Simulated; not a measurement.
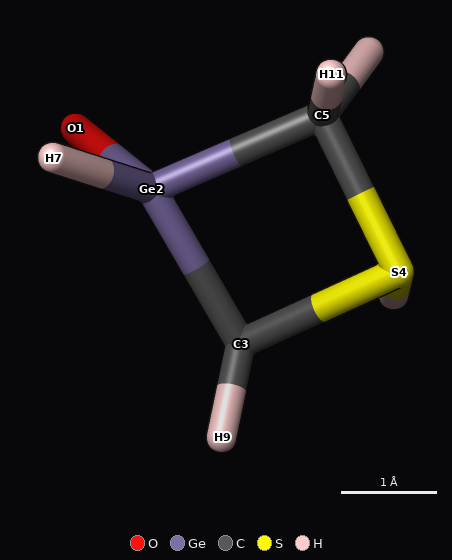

Fig. 1: The input geometry (stick view, seen at a tilt; atoms are numbered from 1 in the order of the input). Sticks mark near contacts.

**Run report: C₂H₆GeOS, molecular dynamics (part 1 of 3)**

System: C₂H₆GeOS.
Method: RKS PBE0-D4/def2-SVP.

It belongs to a series of runs on one base structure; here: dynamics from the highest image of the converged band. Figures and captions count atoms from 1; the log counts them from 0 in places.

What the program printed
```
Engine: dft, x86_64-unknown-linux-gnu
Functional definition: PBE0
  parameter a = 0.25
  parameter kappa = 0.804
  parameter beta = 0.06672455060314922
  exchange = (1 - a)*pbe_x(kappa = kappa, mu = beta*pi^2/3) + a*exact_x
  correlation = pbe_c(beta = beta)
1309 factors; integrals over basis functions are off by at most 3.2e-4 eV
mean field evaluation 1: about -71528.3567 eV, gradient 7.2e1 eV
mean field evaluation 2: about -71501.8669 eV, gradient 1.2e2 eV
mean field evaluation 4: about -71539.4283 eV, gradient 9.7e0 eV
mean field evaluation 8: about -71539.6850 eV, gradient 2.5e-1 eV
mean field evaluation 16: about -71539.6852 eV, gradient 1.3e-4 eV
mean field -71539.68519614 eV, -2629.0349396177 hartree, gradient 4.1e-5 eV, S^2 0.000000; 0 other end points of the search recorded, 0 dependent functions left out
the calculation of the forces begins
reference -71539.68522305 eV, -2629.0349406068 hartree; 37, 37 occupied and 85, 85 virtual orbitals, 1309 factors
md step     0: t =     0.00 fs  T =   300.0 K  F+E_penalty+E_count = -71539.92720462 eV  E_kin = 0.349002 eV  conserved = -71539.57820262 eV  (30 SCF iters)
these checks for a lower state are left out or cut short: starts, cluster_reference, orbital_swaps, neighbouring_geometries, increment
1309 factors; integrals over basis functions are off by at most 3.2e-4 eV
mean field -71539.68381955 eV, -2629.0348890291 hartree, gradient 1.0e-5 eV, S^2 0.000000; 0 other end points of the search recorded, 0 dependent functions left out
the calculation of the forces begins
reference -71539.68384647 eV, -2629.0348900185 hartree; 37, 37 occupied and 85, 85 virtual orbitals, 1309 factors
md step     1: t =     0.50 fs  T =   298.8 K  F+E_penalty+E_count = -71539.92584552 eV  E_kin = 0.347647 eV  conserved = -71539.57819819 eV  (33 SCF iters, 3 dispersion substeps)
[... from here on the SCF iterations and repeated set-up lines of each step are left out, up to the last step ...]
md step     2: t =     1.00 fs  T =   295.4 K  F+E_penalty+E_count = -71539.92187300 eV  E_kin = 0.343687 eV  conserved = -71539.57818619 eV  (33 SCF iters, 3 dispersion substeps)
md step     3: t =     1.50 fs  T =   290.0 K  F+E_penalty+E_count = -71539.91548921 eV  E_kin = 0.337322 eV  conserved = -71539.57816761 eV  (33 SCF iters, 3 dispersion substeps)
md step     4: t =     2.00 fs  T =   282.7 K  F+E_penalty+E_count = -71539.90700934 eV  E_kin = 0.328866 eV  conserved = -71539.57814381 eV  (33 SCF iters, 3 dispersion substeps)
md step     5: t =     2.50 fs  T =   274.0 K  F+E_penalty+E_count = -71539.89683814 eV  E_kin = 0.318722 eV  conserved = -71539.57811623 eV  (34 SCF iters, 3 dispersion substeps)
md step     6: t =     3.00 fs  T =   264.2 K  F+E_penalty+E_count = -71539.88544189 eV  E_kin = 0.307355 eV  conserved = -71539.57808679 eV  (33 SCF iters, 3 dispersion substeps)
md step     7: t =     3.50 fs  T =   253.8 K  F+E_penalty+E_count = -71539.87331557 eV  E_kin = 0.295258 eV  conserved = -71539.57805735 eV  (33 SCF iters, 3 dispersion substeps)
md step     8: t =     4.00 fs  T =   243.2 K  F+E_penalty+E_count = -71539.86095085 eV  E_kin = 0.282921 eV  conserved = -71539.57802959 eV  (33 SCF iters, 3 dispersion substeps)
md step     9: t =     4.50 fs  T =   232.8 K  F+E_penalty+E_count = -71539.84880917 eV  E_kin = 0.270805 eV  conserved = -71539.57800439 eV  (33 SCF iters, 3 dispersion substeps)
md step    10: t =     5.00 fs  T =   222.9 K  F+E_penalty+E_count = -71539.83730566 eV  E_kin = 0.259324 eV  conserved = -71539.57798206 eV  (33 SCF iters, 3 dispersion substeps)
md step    11: t =     5.50 fs  T =   213.9 K  F+E_penalty+E_count = -71539.82680503 eV  E_kin = 0.248843 eV  conserved = -71539.57796220 eV  (33 SCF iters, 3 dispersion substeps)
md step    12: t =     6.00 fs  T =   206.0 K  F+E_penalty+E_count = -71539.81762836 eV  E_kin = 0.239684 eV  conserved = -71539.57794408 eV  (33 SCF iters, 3 dispersion substeps)
md step    13: t =     6.50 fs  T =   199.5 K  F+E_penalty+E_count = -71539.81006582 eV  E_kin = 0.232139 eV  conserved = -71539.57792713 eV  (33 SCF iters, 3 dispersion substeps)
md step    14: t =     7.00 fs  T =   194.7 K  F+E_penalty+E_count = -71539.80438845 eV  E_kin = 0.226478 eV  conserved = -71539.57791092 eV  (33 SCF iters, 3 dispersion substeps)
md step    15: t =     7.50 fs  T =   191.7 K  F+E_penalty+E_count = -71539.80085557 eV  E_kin = 0.222960 eV  conserved = -71539.57789590 eV  (33 SCF iters, 3 dispersion substeps)
md step    16: t =     8.00 fs  T =   190.7 K  F+E_penalty+E_count = -71539.79971421 eV  E_kin = 0.221832 eV  conserved = -71539.57788238 eV  (33 SCF iters, 3 dispersion substeps)
md step    17: t =     8.50 fs  T =   192.0 K  F+E_penalty+E_count = -71539.80119629 eV  E_kin = 0.223326 eV  conserved = -71539.57787041 eV  (33 SCF iters, 3 dispersion substeps)
md step    18: t =     9.00 fs  T =   195.7 K  F+E_penalty+E_count = -71539.80551741 eV  E_kin = 0.227657 eV  conserved = -71539.57786006 eV  (31 SCF iters, 3 dispersion substeps)
md step    19: t =     9.50 fs  T =   202.0 K  F+E_penalty+E_count = -71539.81287876 eV  E_kin = 0.235028 eV  conserved = -71539.57785110 eV  (33 SCF iters, 3 dispersion substeps)
md step    20: t =    10.00 fs  T =   211.1 K  F+E_penalty+E_count = -71539.82347097 eV  E_kin = 0.245627 eV  conserved = -71539.57784408 eV  (33 SCF iters, 3 dispersion substeps)
md step    21: t =    10.50 fs  T =   223.2 K  F+E_penalty+E_count = -71539.83746851 eV  E_kin = 0.259629 eV  conserved = -71539.57784001 eV  (33 SCF iters, 3 dispersion substeps)
md step    22: t =    11.00 fs  T =   238.3 K  F+E_penalty+E_count = -71539.85500964 eV  E_kin = 0.277168 eV  conserved = -71539.57784193 eV  (33 SCF iters, 3 dispersion substeps)
md step    23: t =    11.50 fs  T =   256.4 K  F+E_penalty+E_count = -71539.87615295 eV  E_kin = 0.298300 eV  conserved = -71539.57785325 eV  (33 SCF iters, 3 dispersion substeps)
md step    24: t =    12.00 fs  T =   277.6 K  F+E_penalty+E_count = -71539.90082153 eV  E_kin = 0.322944 eV  conserved = -71539.57787772 eV  (33 SCF iters, 3 dispersion substeps)
md step    25: t =    12.50 fs  T =   301.6 K  F+E_penalty+E_count = -71539.92874618 eV  E_kin = 0.350828 eV  conserved = -71539.57791773 eV  (32 SCF iters, 3 dispersion substeps)
md step    26: t =    13.00 fs  T =   327.9 K  F+E_penalty+E_count = -71539.95942859 eV  E_kin = 0.381455 eV  conserved = -71539.57797333 eV  (32 SCF iters, 3 dispersion substeps)
md step    27: t =    13.50 fs  T =   356.0 K  F+E_penalty+E_count = -71539.99213989 eV  E_kin = 0.414098 eV  conserved = -71539.57804200 eV  (32 SCF iters, 3 dispersion substeps)
md step    28: t =    14.00 fs  T =   385.0 K  F+E_penalty+E_count = -71540.02596006 eV  E_kin = 0.447841 eV  conserved = -71539.57811879 eV  (32 SCF iters, 3 dispersion substeps)
md step    29: t =    14.50 fs  T =   414.0 K  F+E_penalty+E_count = -71540.05985358 eV  E_kin = 0.481656 eV  conserved = -71539.57819737 eV  (32 SCF iters, 3 dispersion substeps)
md step    30: t =    15.00 fs  T =   442.3 K  F+E_penalty+E_count = -71540.09276580 eV  E_kin = 0.514494 eV  conserved = -71539.57827138 eV  (32 SCF iters, 3 dispersion substeps)
md step    31: t =    15.50 fs  T =   468.8 K  F+E_penalty+E_count = -71540.12372060 eV  E_kin = 0.545385 eV  conserved = -71539.57833548 eV  (31 SCF iters, 3 dispersion substeps)
md step    32: t =    16.00 fs  T =   493.0 K  F+E_penalty+E_count = -71540.15190069 eV  E_kin = 0.573515 eV  conserved = -71539.57838603 eV  (32 SCF iters, 3 dispersion substeps)
md step    33: t =    16.50 fs  T =   514.3 K  F+E_penalty+E_count = -71540.17669794 eV  E_kin = 0.598276 eV  conserved = -71539.57842212 eV  (32 SCF iters, 3 dispersion substeps)
md step    34: t =    17.00 fs  T =   532.3 K  F+E_penalty+E_count = -71540.19772751 eV  E_kin = 0.619283 eV  conserved = -71539.57844425 eV  (32 SCF iters, 3 dispersion substeps)
md step    35: t =    17.50 fs  T =   547.0 K  F+E_penalty+E_count = -71540.21481593 eV  E_kin = 0.636362 eV  conserved = -71539.57845390 eV  (32 SCF iters, 3 dispersion substeps)
md step    36: t =    18.00 fs  T =   558.3 K  F+E_penalty+E_count = -71540.22797418 eV  E_kin = 0.649522 eV  conserved = -71539.57845239 eV  (33 SCF iters, 3 dispersion substeps)
md step    37: t =    18.50 fs  T =   566.4 K  F+E_penalty+E_count = -71540.23736848 eV  E_kin = 0.658927 eV  conserved = -71539.57844175 eV  (33 SCF iters, 3 dispersion substeps)
md step    38: t =    19.00 fs  T =   571.5 K  F+E_penalty+E_count = -71540.24328984 eV  E_kin = 0.664867 eV  conserved = -71539.57842312 eV  (32 SCF iters, 3 dispersion substeps)
md step    39: t =    19.50 fs  T =   574.0 K  F+E_penalty+E_count = -71540.24612737 eV  E_kin = 0.667729 eV  conserved = -71539.57839854 eV  (33 SCF iters, 3 dispersion substeps)
md step    40: t =    20.00 fs  T =   574.2 K  F+E_penalty+E_count = -71540.24633456 eV  E_kin = 0.667964 eV  conserved = -71539.57837103 eV  (33 SCF iters, 3 dispersion substeps)
md step    41: t =    20.50 fs  T =   572.5 K  F+E_penalty+E_count = -71540.24438530 eV  E_kin = 0.666042 eV  conserved = -71539.57834362 eV  (33 SCF iters, 3 dispersion substeps)
md step    42: t =    21.00 fs  T =   569.4 K  F+E_penalty+E_count = -71540.24072369 eV  E_kin = 0.662404 eV  conserved = -71539.57831994 eV  (33 SCF iters, 3 dispersion substeps)
md step    43: t =    21.50 fs  T =   565.1 K  F+E_penalty+E_count = -71540.23571195 eV  E_kin = 0.657409 eV  conserved = -71539.57830246 eV  (33 SCF iters, 3 dispersion substeps)
md step    44: t =    22.00 fs  T =   559.9 K  F+E_penalty+E_count = -71540.22959237 eV  E_kin = 0.651300 eV  conserved = -71539.57829229 eV  (33 SCF iters, 3 dispersion substeps)
md step    45: t =    22.50 fs  T =   553.7 K  F+E_penalty+E_count = -71540.22247386 eV  E_kin = 0.644185 eV  conserved = -71539.57828895 eV  (33 SCF iters, 3 dispersion substeps)
md step    46: t =    23.00 fs  T =   546.8 K  F+E_penalty+E_count = -71540.21434952 eV  E_kin = 0.636060 eV  conserved = -71539.57828930 eV  (33 SCF iters, 3 dispersion substeps)
md step    47: t =    23.50 fs  T =   538.8 K  F+E_penalty+E_count = -71540.20514770 eV  E_kin = 0.626858 eV  conserved = -71539.57828961 eV  (33 SCF iters, 3 dispersion substeps)
md step    48: t =    24.00 fs  T =   530.0 K  F+E_penalty+E_count = -71540.19480096 eV  E_kin = 0.616515 eV  conserved = -71539.57828582 eV  (33 SCF iters, 3 dispersion substeps)
md step    49: t =    24.50 fs  T =   520.1 K  F+E_penalty+E_count = -71540.18331784 eV  E_kin = 0.605044 eV  conserved = -71539.57827367 eV  (33 SCF iters, 3 dispersion substeps)
md step    50: t =    25.00 fs  T =   509.4 K  F+E_penalty+E_count = -71540.17084281 eV  E_kin = 0.592592 eV  conserved = -71539.57825117 eV  (33 SCF iters, 3 dispersion substeps)
md step    51: t =    25.50 fs  T =   498.1 K  F+E_penalty+E_count = -71540.15768841 eV  E_kin = 0.579469 eV  conserved = -71539.57821919 eV  (33 SCF iters, 3 dispersion substeps)
md step    52: t =    26.00 fs  T =   486.7 K  F+E_penalty+E_count = -71540.14433477 eV  E_kin = 0.566156 eV  conserved = -71539.57817901 eV  (33 SCF iters, 3 dispersion substeps)
md step    53: t =    26.50 fs  T =   475.6 K  F+E_penalty+E_count = -71540.13140691 eV  E_kin = 0.553274 eV  conserved = -71539.57813314 eV  (33 SCF iters, 3 dispersion substeps)
md step    54: t =    27.00 fs  T =   465.5 K  F+E_penalty+E_count = -71540.11963302 eV  E_kin = 0.541548 eV  conserved = -71539.57808484 eV  (33 SCF iters, 3 dispersion substeps)
md step    55: t =    27.50 fs  T =   457.1 K  F+E_penalty+E_count = -71540.10979135 eV  E_kin = 0.531754 eV  conserved = -71539.57803785 eV  (33 SCF iters, 3 dispersion substeps)
md step    56: t =    28.00 fs  T =   451.0 K  F+E_penalty+E_count = -71540.10264936 eV  E_kin = 0.524653 eV  conserved = -71539.57799608 eV  (33 SCF iters, 3 dispersion substeps)
md step    57: t =    28.50 fs  T =   447.8 K  F+E_penalty+E_count = -71540.09889891 eV  E_kin = 0.520936 eV  conserved = -71539.57796330 eV  (33 SCF iters, 3 dispersion substeps)
md step    58: t =    29.00 fs  T =   448.0 K  F+E_penalty+E_count = -71540.09909415 eV  E_kin = 0.521152 eV  conserved = -71539.57794243 eV  (30 SCF iters, 3 dispersion substeps)
md step    59: t =    29.50 fs  T =   451.9 K  F+E_penalty+E_count = -71540.10360289 eV  E_kin = 0.525668 eV  conserved = -71539.57793509 eV  (33 SCF iters, 3 dispersion substeps)
md step    60: t =    30.00 fs  T =   459.6 K  F+E_penalty+E_count = -71540.11258196 eV  E_kin = 0.534641 eV  conserved = -71539.57794069 eV  (33 SCF iters, 3 dispersion substeps)
md step    61: t =    30.50 fs  T =   471.1 K  F+E_penalty+E_count = -71540.12598425 eV  E_kin = 0.548027 eV  conserved = -71539.57795725 eV  (33 SCF iters, 3 dispersion substeps)
md step    62: t =    31.00 fs  T =   486.2 K  F+E_penalty+E_count = -71540.14359266 eV  E_kin = 0.565611 eV  conserved = -71539.57798160 eV  (33 SCF iters, 3 dispersion substeps)
md step    63: t =    31.50 fs  T =   504.6 K  F+E_penalty+E_count = -71540.16506996 eV  E_kin = 0.587059 eV  conserved = -71539.57801121 eV  (33 SCF iters, 3 dispersion substeps)
md step    64: t =    32.00 fs  T =   526.0 K  F+E_penalty+E_count = -71540.19000410 eV  E_kin = 0.611959 eV  conserved = -71539.57804491 eV  (33 SCF iters, 3 dispersion substeps)
md step    65: t =    32.50 fs  T =   550.0 K  F+E_penalty+E_count = -71540.21793204 eV  E_kin = 0.639848 eV  conserved = -71539.57808368 eV  (32 SCF iters, 3 dispersion substeps)
md step    66: t =    33.00 fs  T =   576.1 K  F+E_penalty+E_count = -71540.24833251 eV  E_kin = 0.670202 eV  conserved = -71539.57813057 eV  (33 SCF iters, 3 dispersion substeps)
md step    67: t =    33.50 fs  T =   603.8 K  F+E_penalty+E_count = -71540.28058982 eV  E_kin = 0.702401 eV  conserved = -71539.57818863 eV  (33 SCF iters, 3 dispersion substeps)
md step    68: t =    34.00 fs  T =   632.4 K  F+E_penalty+E_count = -71540.31394853 eV  E_kin = 0.735689 eV  conserved = -71539.57825990 eV  (33 SCF iters, 3 dispersion substeps)
md step    69: t =    34.50 fs  T =   661.1 K  F+E_penalty+E_count = -71540.34748080 eV  E_kin = 0.769136 eV  conserved = -71539.57834480 eV  (33 SCF iters, 3 dispersion substeps)
md step    70: t =    35.00 fs  T =   689.1 K  F+E_penalty+E_count = -71540.38008540 eV  E_kin = 0.801644 eV  conserved = -71539.57844137 eV  (32 SCF iters, 3 dispersion substeps)
md step    71: t =    35.50 fs  T =   715.2 K  F+E_penalty+E_count = -71540.41052624 eV  E_kin = 0.831982 eV  conserved = -71539.57854385 eV  (32 SCF iters, 3 dispersion substeps)
md step    72: t =    36.00 fs  T =   738.3 K  F+E_penalty+E_count = -71540.43751131 eV  E_kin = 0.858865 eV  conserved = -71539.57864596 eV  (31 SCF iters, 3 dispersion substeps)
md step    73: t =    36.50 fs  T =   757.3 K  F+E_penalty+E_count = -71540.45978856 eV  E_kin = 0.881048 eV  conserved = -71539.57874040 eV  (31 SCF iters, 3 dispersion substeps)
md step    74: t =    37.00 fs  T =   771.4 K  F+E_penalty+E_count = -71540.47624863 eV  E_kin = 0.897427 eV  conserved = -71539.57882127 eV  (31 SCF iters, 3 dispersion substeps)
md step    75: t =    37.50 fs  T =   779.8 K  F+E_penalty+E_count = -71540.48601380 eV  E_kin = 0.907132 eV  conserved = -71539.57888223 eV  (31 SCF iters, 3 dispersion substeps)
md step    76: t =    38.00 fs  T =   781.9 K  F+E_penalty+E_count = -71540.48851563 eV  E_kin = 0.909597 eV  conserved = -71539.57891856 eV  (31 SCF iters, 3 dispersion substeps)
md step    77: t =    38.50 fs  T =   777.6 K  F+E_penalty+E_count = -71540.48355505 eV  E_kin = 0.904628 eV  conserved = -71539.57892717 eV  (28 SCF iters, 3 dispersion substeps)
md step    78: t =    39.00 fs  T =   767.1 K  F+E_penalty+E_count = -71540.47134563 eV  E_kin = 0.892441 eV  conserved = -71539.57890449 eV  (30 SCF iters, 3 dispersion substeps)
md step    79: t =    39.50 fs  T =   751.0 K  F+E_penalty+E_count = -71540.45254592 eV  E_kin = 0.873697 eV  conserved = -71539.57884908 eV  (31 SCF iters, 3 dispersion substeps)
md step    80: t =    40.00 fs  T =   730.2 K  F+E_penalty+E_count = -71540.42827040 eV  E_kin = 0.849507 eV  conserved = -71539.57876297 eV  (30 SCF iters, 3 dispersion substeps)
md step    81: t =    40.50 fs  T =   706.1 K  F+E_penalty+E_count = -71540.40006593 eV  E_kin = 0.821416 eV  conserved = -71539.57864965 eV  (31 SCF iters, 3 dispersion substeps)
md step    82: t =    41.00 fs  T =   680.2 K  F+E_penalty+E_count = -71540.36984938 eV  E_kin = 0.791333 eV  conserved = -71539.57851660 eV  (30 SCF iters, 3 dispersion substeps)
md step    83: t =    41.50 fs  T =   654.5 K  F+E_penalty+E_count = -71540.33979092 eV  E_kin = 0.761416 eV  conserved = -71539.57837487 eV  (31 SCF iters, 3 dispersion substeps)
md step    84: t =    42.00 fs  T =   630.9 K  F+E_penalty+E_count = -71540.31214752 eV  E_kin = 0.733909 eV  conserved = -71539.57823820 eV  (31 SCF iters, 3 dispersion substeps)
md step    85: t =    42.50 fs  T =   611.1 K  F+E_penalty+E_count = -71540.28906224 eV  E_kin = 0.710942 eV  conserved = -71539.57812059 eV  (31 SCF iters, 3 dispersion substeps)
md step    86: t =    43.00 fs  T =   596.8 K  F+E_penalty+E_count = -71540.27235922 eV  E_kin = 0.694325 eV  conserved = -71539.57803430 eV  (31 SCF iters, 3 dispersion substeps)
md step    87: t =    43.50 fs  T =   589.1 K  F+E_penalty+E_count = -71540.26336510 eV  E_kin = 0.685378 eV  conserved = -71539.57798671 eV  (32 SCF iters, 3 dispersion substeps)
md step    88: t =    44.00 fs  T =   588.7 K  F+E_penalty+E_count = -71540.26279097 eV  E_kin = 0.684809 eV  conserved = -71539.57798206 eV  (32 SCF iters, 3 dispersion substeps)
md step    89: t =    44.50 fs  T =   595.4 K  F+E_penalty+E_count = -71540.27068079 eV  E_kin = 0.692663 eV  conserved = -71539.57801778 eV  (32 SCF iters, 3 dispersion substeps)
md step    90: t =    45.00 fs  T =   608.9 K  F+E_penalty+E_count = -71540.28644154 eV  E_kin = 0.708354 eV  conserved = -71539.57808804 eV  (32 SCF iters, 3 dispersion substeps)
md step    91: t =    45.50 fs  T =   628.1 K  F+E_penalty+E_count = -71540.30893433 eV  E_kin = 0.730751 eV  conserved = -71539.57818331 eV  (32 SCF iters, 3 dispersion substeps)
md step    92: t =    46.00 fs  T =   651.8 K  F+E_penalty+E_count = -71540.33661519 eV  E_kin = 0.758322 eV  conserved = -71539.57829332 eV  (32 SCF iters, 3 dispersion substeps)
```

Cost: the PBE0-D4/def2-SVP dynamics run behind this (11 atoms in its input) took 11 min of wall time on 2 threads of Intel Xeon Platinum 8488C (Sapphire Rapids), with a peak memory of 0.34 GiB. Launch command: `dft run input.yaml --threads 2 --pin off --max-ram 3072MiB --backend cpu --events-out ev --progress --plain --runs-dir out`. The host was shared, and the program was a development build.
